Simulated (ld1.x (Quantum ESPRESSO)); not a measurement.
## Pseudopotential generation, with input and output: Re

System: rhenium (Re, Z = 75), core [Xe] 4f14, reference valence 5d5 6s2 6p0, valence charge 7.
Method: PAW potential, PBE, scalar-relativistic, made with ld1.x (Quantum ESPRESSO) 7.5.

### The input
```
 &input
   title='Re', zed=75., rel=1, dft='PBE', iswitch=3,
   config='[Xe] 4f14 5d5 5f-2 6s2 6p0',
   nld=4, rlderiv=3.60, eminld=-2.0, emaxld=5.0, deld=0.02
 /
 &inputp
   pseudotype=3, lpaw=.true., tm=.true., lloc=-1, rcloc=1.75,
   nlcc=.true., new_core_ps=.true., rcore=1.35,
   which_augfun='PSQ', rmatch_augfun=1.60,
   file_pseudopw='Re.UPF', file_wfcaegen='ae.wfc', file_wfcncgen='nc.wfc', file_beta='beta', file_chi='chi', file_wfcusgen='us.wfc'
 /
8
6S  1  0   2.00   0.00  2.60  2.85  0.0
6S  1  0   0.00   1.70  2.60  2.85  0.0
6P  2  1   0.00   0.00  2.65  3.30  0.0
6P  2  1   0.00   0.30  2.65  3.30  0.0
5D  3  2   5.00   0.00  2.00  2.25  0.0
5D  3  2   0.00   0.20  2.00  2.25  0.0
5F  4  3  -2.00   0.05  1.60  2.25  0.0
5F  4  3  -2.00   2.55  1.60  2.25  0.0
 &test
   configts(1)='5d5 6s2 6p0'
 /
```

Hardware: 1 CPU thread, shared host.

Run as:
```bash
ld1.x < Re.in > Re.out
```

### Output
```
     Program LD1 v.7.5
     --------------------------- All-electron run ----------------------------

     Re
     scalar relativistic calculation

     atomic number is 75.00
     dft =PBE   lsd =0 sic =0 latt =0  beta=0.20 tr2=1.0E-14
     Exchange-correlation= PBE
                           (   1   4   3   4   0   0   0)
     mesh =1275 r(mesh) = 100.23444 a.u. xmin = -7.00 dx = 0.01250
     1 Ry =  13.60569312 eV, c = 137.03599908

     n l     nl                  e(Ry)          e(Ha)          e(eV)
     1 0     1S 1( 2.00)     -5267.4769     -2633.7385    -71667.6744
     2 0     2S 1( 2.00)      -913.2682      -456.6341    -12425.6473
     2 1     2P 1( 6.00)      -796.8984      -398.4492    -10842.3545
     3 0     3S 1( 2.00)      -211.4388      -105.7194     -2876.7719
     3 1     3P 1( 6.00)      -177.1313       -88.5657     -2409.9947
     4 0     4S 1( 2.00)       -44.1250       -22.0625      -600.3514
     4 1     4P 1( 6.00)       -32.8744       -16.4372      -447.2790
     3 2     3D 1(10.00)      -138.2712       -69.1356     -1881.2760
     5 0     5S 1( 2.00)        -6.2658        -3.1329       -85.2509
     5 1     5P 1( 6.00)        -3.4552        -1.7276       -47.0102
     4 2     4D 1(10.00)       -18.7666        -9.3833      -255.3319
     4 3     4F 1(14.00)        -3.1096        -1.5548       -42.3086
     5 2     5D 1( 5.00)        -0.3944        -0.1972        -5.3666
     6 0     6S 1( 2.00)        -0.4368        -0.2184        -5.9431
     6 1     6P 1( 0.00)        -0.0969        -0.0485        -1.3188

     final scf error:  7.4E-15 reached in  28 iterations

     Etot =  -33384.463864 Ry,  -16692.231932 Ha, -454218.770407 eV

     Ekin =   36900.500848 Ry,   18450.250424 Ha,  502056.890627 eV
     Encl =  -82648.425118 Ry,  -41324.212559 Ha,-1124489.109253 eV
     Eh   =   13024.213036 Ry,    6512.106518 Ha,  177203.445741 eV
     Exc  =    -660.752631 Ry,    -330.376315 Ha,   -8989.997522 eV

     normalization and overlap integrals

     s(1S/1S) =  1.000000  <r> =   0.0180  <r2> =    0.0004  r(max) =   0.0112
     s(2S/2S) =  1.000000  <r> =   0.0762  <r2> =    0.0069  r(max) =   0.0644
     s(2P/2P) =  1.000000  <r> =   0.0683  <r2> =    0.0057  r(max) =   0.0527
     s(3S/3S) =  1.000000  <r> =   0.1974  <r2> =    0.0446  r(max) =   0.1818
     s(3P/3P) =  1.000000  <r> =   0.1979  <r2> =    0.0454  r(max) =   0.1795
     s(4S/4S) =  1.000000  <r> =   0.4405  <r2> =    0.2190  r(max) =   0.4148
     s(4P/4P) =  1.000000  <r> =   0.4686  <r2> =    0.2497  r(max) =   0.4306
     s(3D/3D) =  1.000000  <r> =   0.1792  <r2> =    0.0376  r(max) =   0.1470
     s(5S/5S) =  1.000000  <r> =   1.0356  <r2> =    1.2047  r(max) =   0.9347
     s(5P/5P) =  1.000000  <r> =   1.2080  <r2> =    1.6546  r(max) =   1.0592
     s(4D/4D) =  1.000000  <r> =   0.5000  <r2> =    0.2895  r(max) =   0.4415
     s(4F/4F) =  1.000000  <r> =   0.5805  <r2> =    0.4193  r(max) =   0.4148
     s(5D/5D) =  1.000000  <r> =   1.9322  <r2> =    4.5493  r(max) =   1.4120
     s(6S/6S) =  1.000000  <r> =   3.0715  <r2> =   10.8016  r(max) =   2.5728
     s(6P/6P) =  1.000000  <r> =   4.7579  <r2> =   26.7682  r(max) =   3.6510

     ------------------------ End of All-electron run ------------------------

     --------------------- Generating PAW atomic setup --------------------

      Generating local potential from pseudized AE potential:
      Matching radius rcloc =   1.7500

      Local pseudo, rcloc= 1.746 Estimated cut-off energy=     8.28 Ry

      Computing core charge for nlcc:

       r > 1.36 : true rho core
      Core charge pseudized with two Bessel functions
      Integrated core pseudo-charge :  17.29
      Wfc-us  6S rcutus= 2.879  Estimated cut-off energy=     5.59 Ry
      Wfc-us  6S rcutus= 2.879  Estimated cut-off energy=    10.80 Ry
      Wfc-us  6P rcutus= 3.263  Estimated cut-off energy=     6.89 Ry
      Wfc-us  6P rcutus= 3.263  Estimated cut-off energy=     7.51 Ry
      Wfc-us  5D rcutus= 2.242  Estimated cut-off energy=    23.05 Ry
      Wfc-us  5D rcutus= 2.242  Estimated cut-off energy=    26.81 Ry
      Wfc-us  5F rcutus= 2.242  Estimated cut-off energy=    27.92 Ry
      Wfc-us  5F rcutus= 2.242  Estimated cut-off energy=    30.99 Ry

     Required augmentation: PSQ   radius:    1.600000

     Q pseudized with Bessel functions
     Expected ecutrho=     228.1792 due to l1=  2   l2=  3

 %%%%%%%%%%%%%%%%%%%%%%%%%%%%%%%%%%%%%%%%%%%%%%%%%%%%%%%%%%%%%%%%%%%%%%%%%%%%%%
     Error in routine new_paw_hamiltonian (1):
     negative rho
 %%%%%%%%%%%%%%%%%%%%%%%%%%%%%%%%%%%%%%%%%%%%%%%%%%%%%%%%%%%%%%%%%%%%%%%%%%%%%%

     stopping ...
```

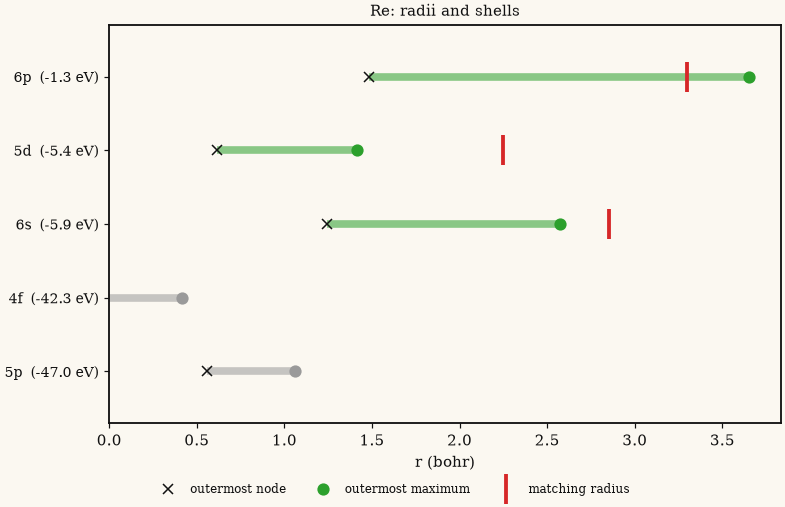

Fig. 1: Outer shells of the all-electron reference atom: each bar runs from the outermost node (or the nucleus) to the outermost maximum of u(r); the tick is the radius chosen for the pseudo-wave. Shells without a tick have no pseudo-wave of their own. Levels, nodes and maxima are from ld1.x, scalar-relativistic.

- Radii against the shells: 6s: 2.85 bohr, outside the maximum; 5d: 2.25 bohr, outside the maximum; 6p: 3.30 bohr, between node and maximum.

### What the run reported

```
quantity                value
 outcome  ended with an error
```

### Diagnosis

The generator stopped with the message “new_paw_hamiltonian: negative rho”. In words: the spherical valence density built from the smooth waves and the augmentation charge turned negative at some radius.

The run behind this lasted 0.16 s of wall time on one thread (processor not recorded).
